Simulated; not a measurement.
## Molecular dynamics of C$_{2}$H$_{2}$ClNO (part 1 of 3)

- system: C$_{2}$H$_{2}$ClNO, SMILES N=C(Cl)C=O
- method: RKS PBE/6-31G

It belongs to a series of runs on one base structure; here: dynamics from the last frame of an earlier run. Figures and captions count atoms from 1; the log counts them from 0 in places.

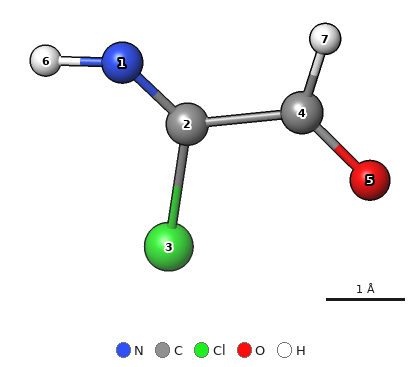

*The input geometry (ball-and-stick view, seen at a tilt; atoms are numbered from 1 in the order of the input).*

Bond lengths as drawn: C–C 1.57 Å, C–Cl 1.91 Å, C–H 1.12 Å, C–N 1.23 Å, C–O 1.25 Å and H–N 1.05 Å.

## Input
```yaml
crystal:
  periodic: [false, false, false]
  atoms:
    - { symbol: "N", position_ang: [-0.796934, 1.067275, 0.504298] }
    - { symbol: C, position_ang: [-0.099625, 0.057, 0.389865] }
    - { symbol: Cl, position_ang: [0.865078, -0.915913, 1.719272] }
    - { symbol: C, position_ang: [0.231197, -0.457307, -1.051757] }
    - { symbol: O, position_ang: [1.131316, -1.271385, -1.329522] }
    - { symbol: H, position_ang: [-1.140123, 1.420294, 1.432132] }
    - { symbol: H, position_ang: [-0.370095, -0.061584, -1.909074] }
basis:
  gaussian: { orbitals: "6-31G" }
hamiltonian:
  xc: pbe
md:
  timestep: 0.5
  n_steps: 166
  ensemble: nve
  temperature: 300.0
  initial_velocities: maxwell_boltzmann
  seed: 657467
```

Run on 1 thread of Arm Neoverse V2, 24 GiB of memory available, shared host.

Run as:
```bash
dft run input.yaml --threads 1 --pin off --max-ram 2048MiB --backend cpu --events-out ev --progress --plain --runs-dir out
```

## The program's output
```
Engine: dft, aarch64-unknown-linux-gnu
Functional definition: PBE
  parameter kappa = 0.804
  parameter beta = 0.06672455060314922
  exchange = pbe_x(kappa = kappa, mu = beta*pi^2/3)
  correlation = pbe_c(beta = beta)
733 factors; integrals over basis functions are off by at most 1.8e-4 eV
mean field evaluation 1: about -18143.5408 eV, gradient 6.0e1 eV
mean field evaluation 2: about -18084.9736 eV, gradient 1.6e2 eV
mean field evaluation 4: about -18150.4773 eV, gradient 1.1e1 eV
mean field evaluation 8: about -18150.7831 eV, gradient 4.3e-1 eV
mean field evaluation 16: about -18150.7730 eV, gradient 2.6e-5 eV
mean field -18150.77300664 eV, -667.0286049581 hartree, gradient 2.6e-5 eV, S^2 0.000000; 0 other end points of the search recorded, 0 dependent functions left out
the calculation of the forces begins
reference -18150.77302834 eV, -667.0286057558 hartree; 23, 23 occupied and 30, 30 virtual orbitals, 733 factors
md step     0: t =     0.00 fs  T =   300.0 K  F+E_penalty+E_count = -18150.77300664 eV  E_kin = 0.193890 eV  conserved = -18150.57911664 eV  (26 SCF iters)
these checks for a lower state are left out or cut short: starts, cluster_reference, orbital_swaps, neighbouring_geometries, increment
733 factors; integrals over basis functions are off by at most 1.8e-4 eV
mean field -18150.76575955 eV, -667.0283386326 hartree, gradient 1.1e-5 eV, S^2 0.000000; 0 other end points of the search recorded, 0 dependent functions left out
the calculation of the forces begins
reference -18150.76578124 eV, -667.0283394296 hartree; 23, 23 occupied and 30, 30 virtual orbitals, 733 factors
md step     1: t =     0.50 fs  T =   288.7 K  F+E_penalty+E_count = -18150.76575955 eV  E_kin = 0.186600 eV  conserved = -18150.57915924 eV  (31 SCF iters)
[... from here on the SCF iterations and repeated set-up lines of each step are left out, up to the last step ...]
md step     2: t =     1.00 fs  T =   283.6 K  F+E_penalty+E_count = -18150.76249390 eV  E_kin = 0.183267 eV  conserved = -18150.57922713 eV  (31 SCF iters)
md step     3: t =     1.50 fs  T =   283.0 K  F+E_penalty+E_count = -18150.76215662 eV  E_kin = 0.182874 eV  conserved = -18150.57928250 eV  (31 SCF iters)
md step     4: t =     2.00 fs  T =   285.6 K  F+E_penalty+E_count = -18150.76390429 eV  E_kin = 0.184613 eV  conserved = -18150.57929156 eV  (31 SCF iters)
md step     5: t =     2.50 fs  T =   291.5 K  F+E_penalty+E_count = -18150.76761704 eV  E_kin = 0.188374 eV  conserved = -18150.57924348 eV  (32 SCF iters)
md step     6: t =     3.00 fs  T =   301.5 K  F+E_penalty+E_count = -18150.77404350 eV  E_kin = 0.194879 eV  conserved = -18150.57916452 eV  (32 SCF iters)
md step     7: t =     3.50 fs  T =   317.6 K  F+E_penalty+E_count = -18150.78437924 eV  E_kin = 0.205267 eV  conserved = -18150.57911224 eV  (32 SCF iters)
md step     8: t =     4.00 fs  T =   340.8 K  F+E_penalty+E_count = -18150.79937977 eV  E_kin = 0.220234 eV  conserved = -18150.57914611 eV  (31 SCF iters)
md step     9: t =     4.50 fs  T =   370.1 K  F+E_penalty+E_count = -18150.81846592 eV  E_kin = 0.239178 eV  conserved = -18150.57928757 eV  (31 SCF iters)
md step    10: t =     5.00 fs  T =   402.1 K  F+E_penalty+E_count = -18150.83940662 eV  E_kin = 0.259905 eV  conserved = -18150.57950166 eV  (31 SCF iters)
md step    11: t =     5.50 fs  T =   431.9 K  F+E_penalty+E_count = -18150.85885082 eV  E_kin = 0.279135 eV  conserved = -18150.57971547 eV  (31 SCF iters)
md step    12: t =     6.00 fs  T =   454.3 K  F+E_penalty+E_count = -18150.87344056 eV  E_kin = 0.293583 eV  conserved = -18150.57985782 eV  (31 SCF iters)
md step    13: t =     6.50 fs  T =   465.8 K  F+E_penalty+E_count = -18150.88090909 eV  E_kin = 0.301017 eV  conserved = -18150.57989186 eV  (31 SCF iters)
md step    14: t =     7.00 fs  T =   465.5 K  F+E_penalty+E_count = -18150.88066962 eV  E_kin = 0.300847 eV  conserved = -18150.57982311 eV  (31 SCF iters)
md step    15: t =     7.50 fs  T =   455.0 K  F+E_penalty+E_count = -18150.87376093 eV  E_kin = 0.294075 eV  conserved = -18150.57968574 eV  (31 SCF iters)
md step    16: t =     8.00 fs  T =   437.6 K  F+E_penalty+E_count = -18150.86232988 eV  E_kin = 0.282806 eV  conserved = -18150.57952431 eV  (26 SCF iters)
md step    17: t =     8.50 fs  T =   417.1 K  F+E_penalty+E_count = -18150.84893241 eV  E_kin = 0.269554 eV  conserved = -18150.57937885 eV  (31 SCF iters)
md step    18: t =     9.00 fs  T =   397.0 K  F+E_penalty+E_count = -18150.83588747 eV  E_kin = 0.256609 eV  conserved = -18150.57927802 eV  (31 SCF iters)
md step    19: t =     9.50 fs  T =   380.0 K  F+E_penalty+E_count = -18150.82481316 eV  E_kin = 0.245578 eV  conserved = -18150.57923527 eV  (31 SCF iters)
md step    20: t =    10.00 fs  T =   366.9 K  F+E_penalty+E_count = -18150.81640228 eV  E_kin = 0.237153 eV  conserved = -18150.57924905 eV  (31 SCF iters)
md step    21: t =    10.50 fs  T =   357.6 K  F+E_penalty+E_count = -18150.81044618 eV  E_kin = 0.231143 eV  conserved = -18150.57930295 eV  (31 SCF iters)
md step    22: t =    11.00 fs  T =   350.8 K  F+E_penalty+E_count = -18150.80609768 eV  E_kin = 0.226729 eV  conserved = -18150.57936911 eV  (31 SCF iters)
md step    23: t =    11.50 fs  T =   344.9 K  F+E_penalty+E_count = -18150.80232394 eV  E_kin = 0.222911 eV  conserved = -18150.57941247 eV  (31 SCF iters)
md step    24: t =    12.00 fs  T =   338.9 K  F+E_penalty+E_count = -18150.79845025 eV  E_kin = 0.219046 eV  conserved = -18150.57940414 eV  (31 SCF iters)
md step    25: t =    12.50 fs  T =   333.1 K  F+E_penalty+E_count = -18150.79460482 eV  E_kin = 0.215270 eV  conserved = -18150.57933528 eV  (31 SCF iters)
md step    26: t =    13.00 fs  T =   329.0 K  F+E_penalty+E_count = -18150.79184361 eV  E_kin = 0.212616 eV  conserved = -18150.57922768 eV  (30 SCF iters)
md step    27: t =    13.50 fs  T =   329.1 K  F+E_penalty+E_count = -18150.79180603 eV  E_kin = 0.212677 eV  conserved = -18150.57912945 eV  (31 SCF iters)
md step    28: t =    14.00 fs  T =   335.6 K  F+E_penalty+E_count = -18150.79597869 eV  E_kin = 0.216886 eV  conserved = -18150.57909282 eV  (31 SCF iters)
md step    29: t =    14.50 fs  T =   349.3 K  F+E_penalty+E_count = -18150.80490800 eV  E_kin = 0.225763 eV  conserved = -18150.57914469 eV  (31 SCF iters)
md step    30: t =    15.00 fs  T =   369.1 K  F+E_penalty+E_count = -18150.81779278 eV  E_kin = 0.238521 eV  conserved = -18150.57927187 eV  (31 SCF iters)
md step    31: t =    15.50 fs  T =   391.8 K  F+E_penalty+E_count = -18150.83267841 eV  E_kin = 0.253248 eV  conserved = -18150.57943070 eV  (30 SCF iters)
md step    32: t =    16.00 fs  T =   414.0 K  F+E_penalty+E_count = -18150.84711540 eV  E_kin = 0.267544 eV  conserved = -18150.57957189 eV  (31 SCF iters)
md step    33: t =    16.50 fs  T =   432.1 K  F+E_penalty+E_count = -18150.85891843 eV  E_kin = 0.279257 eV  conserved = -18150.57966128 eV  (26 SCF iters)
md step    34: t =    17.00 fs  T =   444.1 K  F+E_penalty+E_count = -18150.86670364 eV  E_kin = 0.287016 eV  conserved = -18150.57968789 eV  (31 SCF iters)
md step    35: t =    17.50 fs  T =   449.4 K  F+E_penalty+E_count = -18150.87007526 eV  E_kin = 0.290416 eV  conserved = -18150.57965889 eV  (31 SCF iters)
md step    36: t =    18.00 fs  T =   448.6 K  F+E_penalty+E_count = -18150.86951298 eV  E_kin = 0.289919 eV  conserved = -18150.57959397 eV  (30 SCF iters)
md step    37: t =    18.50 fs  T =   443.4 K  F+E_penalty+E_count = -18150.86606900 eV  E_kin = 0.286553 eV  conserved = -18150.57951598 eV  (31 SCF iters)
md step    38: t =    19.00 fs  T =   435.6 K  F+E_penalty+E_count = -18150.86099724 eV  E_kin = 0.281550 eV  conserved = -18150.57944738 eV  (31 SCF iters)
md step    39: t =    19.50 fs  T =   427.0 K  F+E_penalty+E_count = -18150.85539781 eV  E_kin = 0.275993 eV  conserved = -18150.57940454 eV  (31 SCF iters)
md step    40: t =    20.00 fs  T =   418.6 K  F+E_penalty+E_count = -18150.84995751 eV  E_kin = 0.270563 eV  conserved = -18150.57939427 eV  (31 SCF iters)
md step    41: t =    20.50 fs  T =   410.7 K  F+E_penalty+E_count = -18150.84484865 eV  E_kin = 0.265438 eV  conserved = -18150.57941074 eV  (31 SCF iters)
md step    42: t =    21.00 fs  T =   402.9 K  F+E_penalty+E_count = -18150.83983064 eV  E_kin = 0.260395 eV  conserved = -18150.57943583 eV  (31 SCF iters)
md step    43: t =    21.50 fs  T =   394.7 K  F+E_penalty+E_count = -18150.83454273 eV  E_kin = 0.255098 eV  conserved = -18150.57944435 eV  (31 SCF iters)
md step    44: t =    22.00 fs  T =   386.0 K  F+E_penalty+E_count = -18150.82888978 eV  E_kin = 0.249473 eV  conserved = -18150.57941710 eV  (31 SCF iters)
md step    45: t =    22.50 fs  T =   377.5 K  F+E_penalty+E_count = -18150.82332206 eV  E_kin = 0.243966 eV  conserved = -18150.57935560 eV  (31 SCF iters)
md step    46: t =    23.00 fs  T =   370.6 K  F+E_penalty+E_count = -18150.81878992 eV  E_kin = 0.239501 eV  conserved = -18150.57928941 eV  (31 SCF iters)
md step    47: t =    23.50 fs  T =   366.7 K  F+E_penalty+E_count = -18150.81628756 eV  E_kin = 0.237025 eV  conserved = -18150.57926241 eV  (31 SCF iters)
md step    48: t =    24.00 fs  T =   366.5 K  F+E_penalty+E_count = -18150.81619274 eV  E_kin = 0.236889 eV  conserved = -18150.57930394 eV  (29 SCF iters)
md step    49: t =    24.50 fs  T =   368.9 K  F+E_penalty+E_count = -18150.81783976 eV  E_kin = 0.238436 eV  conserved = -18150.57940328 eV  (30 SCF iters)
md step    50: t =    25.00 fs  T =   371.6 K  F+E_penalty+E_count = -18150.81969287 eV  E_kin = 0.240181 eV  conserved = -18150.57951141 eV  (27 SCF iters)
md step    51: t =    25.50 fs  T =   372.1 K  F+E_penalty+E_count = -18150.82008499 eV  E_kin = 0.240513 eV  conserved = -18150.57957189 eV  (31 SCF iters)
md step    52: t =    26.00 fs  T =   369.1 K  F+E_penalty+E_count = -18150.81807441 eV  E_kin = 0.238520 eV  conserved = -18150.57955420 eV  (31 SCF iters)
md step    53: t =    26.50 fs  T =   362.8 K  F+E_penalty+E_count = -18150.81391429 eV  E_kin = 0.234446 eV  conserved = -18150.57946842 eV  (30 SCF iters)
md step    54: t =    27.00 fs  T =   355.2 K  F+E_penalty+E_count = -18150.80891963 eV  E_kin = 0.229567 eV  conserved = -18150.57935241 eV  (30 SCF iters)
md step    55: t =    27.50 fs  T =   349.1 K  F+E_penalty+E_count = -18150.80489706 eV  E_kin = 0.225648 eV  conserved = -18150.57924903 eV  (30 SCF iters)
md step    56: t =    28.00 fs  T =   347.0 K  F+E_penalty+E_count = -18150.80347959 eV  E_kin = 0.224292 eV  conserved = -18150.57918795 eV  (30 SCF iters)
md step    57: t =    28.50 fs  T =   350.4 K  F+E_penalty+E_count = -18150.80565056 eV  E_kin = 0.226471 eV  conserved = -18150.57917949 eV  (30 SCF iters)
md step    58: t =    29.00 fs  T =   359.5 K  F+E_penalty+E_count = -18150.81156221 eV  E_kin = 0.232344 eV  conserved = -18150.57921805 eV  (29 SCF iters)
md step    59: t =    29.50 fs  T =   373.4 K  F+E_penalty+E_count = -18150.82060323 eV  E_kin = 0.241313 eV  conserved = -18150.57928983 eV  (29 SCF iters)
md step    60: t =    30.00 fs  T =   390.3 K  F+E_penalty+E_count = -18150.83161169 eV  E_kin = 0.252235 eV  conserved = -18150.57937714 eV  (29 SCF iters)
md step    61: t =    30.50 fs  T =   408.0 K  F+E_penalty+E_count = -18150.84316288 eV  E_kin = 0.263703 eV  conserved = -18150.57945959 eV  (30 SCF iters)
md step    62: t =    31.00 fs  T =   424.6 K  F+E_penalty+E_count = -18150.85390505 eV  E_kin = 0.274390 eV  conserved = -18150.57951457 eV  (31 SCF iters)
md step    63: t =    31.50 fs  T =   438.5 K  F+E_penalty+E_count = -18150.86291972 eV  E_kin = 0.283397 eV  conserved = -18150.57952245 eV  (31 SCF iters)
md step    64: t =    32.00 fs  T =   449.5 K  F+E_penalty+E_count = -18150.87002017 eV  E_kin = 0.290542 eV  conserved = -18150.57947770 eV  (31 SCF iters)
md step    65: t =    32.50 fs  T =   458.6 K  F+E_penalty+E_count = -18150.87582289 eV  E_kin = 0.296423 eV  conserved = -18150.57939995 eV  (31 SCF iters)
md step    66: t =    33.00 fs  T =   467.4 K  F+E_penalty+E_count = -18150.88143291 eV  E_kin = 0.302098 eV  conserved = -18150.57933482 eV  (31 SCF iters)
md step    67: t =    33.50 fs  T =   477.2 K  F+E_penalty+E_count = -18150.88775146 eV  E_kin = 0.308417 eV  conserved = -18150.57933456 eV  (31 SCF iters)
md step    68: t =    34.00 fs  T =   487.8 K  F+E_penalty+E_count = -18150.89470365 eV  E_kin = 0.315278 eV  conserved = -18150.57942571 eV  (27 SCF iters)
md step    69: t =    34.50 fs  T =   497.1 K  F+E_penalty+E_count = -18150.90086136 eV  E_kin = 0.321275 eV  conserved = -18150.57958684 eV  (30 SCF iters)
md step    70: t =    35.00 fs  T =   501.4 K  F+E_penalty+E_count = -18150.90377909 eV  E_kin = 0.324023 eV  conserved = -18150.57975609 eV  (31 SCF iters)
md step    71: t =    35.50 fs  T =   496.8 K  F+E_penalty+E_count = -18150.90092811 eV  E_kin = 0.321064 eV  conserved = -18150.57986377 eV  (30 SCF iters)
md step    72: t =    36.00 fs  T =   481.0 K  F+E_penalty+E_count = -18150.89074900 eV  E_kin = 0.310882 eV  conserved = -18150.57986656 eV  (30 SCF iters)
md step    73: t =    36.50 fs  T =   454.2 K  F+E_penalty+E_count = -18150.87331685 eV  E_kin = 0.293556 eV  conserved = -18150.57976092 eV  (31 SCF iters)
md step    74: t =    37.00 fs  T =   419.0 K  F+E_penalty+E_count = -18150.85038867 eV  E_kin = 0.270809 eV  conserved = -18150.57957971 eV  (31 SCF iters)
md step    75: t =    37.50 fs  T =   379.9 K  F+E_penalty+E_count = -18150.82489673 eV  E_kin = 0.245522 eV  conserved = -18150.57937429 eV  (31 SCF iters)
md step    76: t =    38.00 fs  T =   341.9 K  F+E_penalty+E_count = -18150.80013869 eV  E_kin = 0.220941 eV  conserved = -18150.57919782 eV  (31 SCF iters)
md step    77: t =    38.50 fs  T =   309.2 K  F+E_penalty+E_count = -18150.77893719 eV  E_kin = 0.199847 eV  conserved = -18150.57909048 eV  (31 SCF iters)
md step    78: t =    39.00 fs  T =   284.6 K  F+E_penalty+E_count = -18150.76300021 eV  E_kin = 0.183929 eV  conserved = -18150.57907079 eV  (31 SCF iters)
md step    79: t =    39.50 fs  T =   268.4 K  F+E_penalty+E_count = -18150.75263016 eV  E_kin = 0.173499 eV  conserved = -18150.57913120 eV  (31 SCF iters)
md step    80: t =    40.00 fs  T =   259.3 K  F+E_penalty+E_count = -18150.74684439 eV  E_kin = 0.167603 eV  conserved = -18150.57924159 eV  (31 SCF iters)
md step    81: t =    40.50 fs  T =   254.5 K  F+E_penalty+E_count = -18150.74386533 eV  E_kin = 0.164509 eV  conserved = -18150.57935609 eV  (30 SCF iters)
md step    82: t =    41.00 fs  T =   251.3 K  F+E_penalty+E_count = -18150.74185053 eV  E_kin = 0.162423 eV  conserved = -18150.57942721 eV  (31 SCF iters)
md step    83: t =    41.50 fs  T =   247.9 K  F+E_penalty+E_count = -18150.73963664 eV  E_kin = 0.160212 eV  conserved = -18150.57942453 eV  (30 SCF iters)
md step    84: t =    42.00 fs  T =   244.2 K  F+E_penalty+E_count = -18150.73720902 eV  E_kin = 0.157858 eV  conserved = -18150.57935136 eV  (30 SCF iters)
md step    85: t =    42.50 fs  T =   242.0 K  F+E_penalty+E_count = -18150.73564219 eV  E_kin = 0.156392 eV  conserved = -18150.57925002 eV  (31 SCF iters)
md step    86: t =    43.00 fs  T =   243.3 K  F+E_penalty+E_count = -18150.73644881 eV  E_kin = 0.157265 eV  conserved = -18150.57918370 eV  (28 SCF iters)
md step    87: t =    43.50 fs  T =   249.7 K  F+E_penalty+E_count = -18150.74061385 eV  E_kin = 0.161412 eV  conserved = -18150.57920224 eV  (32 SCF iters)
md step    88: t =    44.00 fs  T =   260.8 K  F+E_penalty+E_count = -18150.74783971 eV  E_kin = 0.168529 eV  conserved = -18150.57931058 eV  (32 SCF iters)
md step    89: t =    44.50 fs  T =   273.9 K  F+E_penalty+E_count = -18150.75645724 eV  E_kin = 0.176990 eV  conserved = -18150.57946746 eV  (32 SCF iters)
md step    90: t =    45.00 fs  T =   285.4 K  F+E_penalty+E_count = -18150.76403488 eV  E_kin = 0.184423 eV  conserved = -18150.57961235 eV  (31 SCF iters)
md step    91: t =    45.50 fs  T =   291.8 K  F+E_penalty+E_count = -18150.76829725 eV  E_kin = 0.188600 eV  conserved = -18150.57969762 eV  (32 SCF iters)
md step    92: t =    46.00 fs  T =   291.1 K  F+E_penalty+E_count = -18150.76786568 eV  E_kin = 0.188160 eV  conserved = -18150.57970602 eV  (31 SCF iters)
md step    93: t =    46.50 fs  T =   283.0 K  F+E_penalty+E_count = -18150.76255249 eV  E_kin = 0.182906 eV  conserved = -18150.57964663 eV  (32 SCF iters)
md step    94: t =    47.00 fs  T =   268.8 K  F+E_penalty+E_count = -18150.75324289 eV  E_kin = 0.173700 eV  conserved = -18150.57954292 eV  (32 SCF iters)
md step    95: t =    47.50 fs  T =   250.9 K  F+E_penalty+E_count = -18150.74154466 eV  E_kin = 0.162125 eV  conserved = -18150.57941998 eV  (32 SCF iters)
md step    96: t =    48.00 fs  T =   232.2 K  F+E_penalty+E_count = -18150.72938501 eV  E_kin = 0.150085 eV  conserved = -18150.57930029 eV  (32 SCF iters)
```

Run time: the PBE/6-31G dynamics run behind this (7 atoms in its input) took 5.7 min of wall time on one thread of Arm Neoverse V2. The machine was shared with other jobs. The program was a development build.
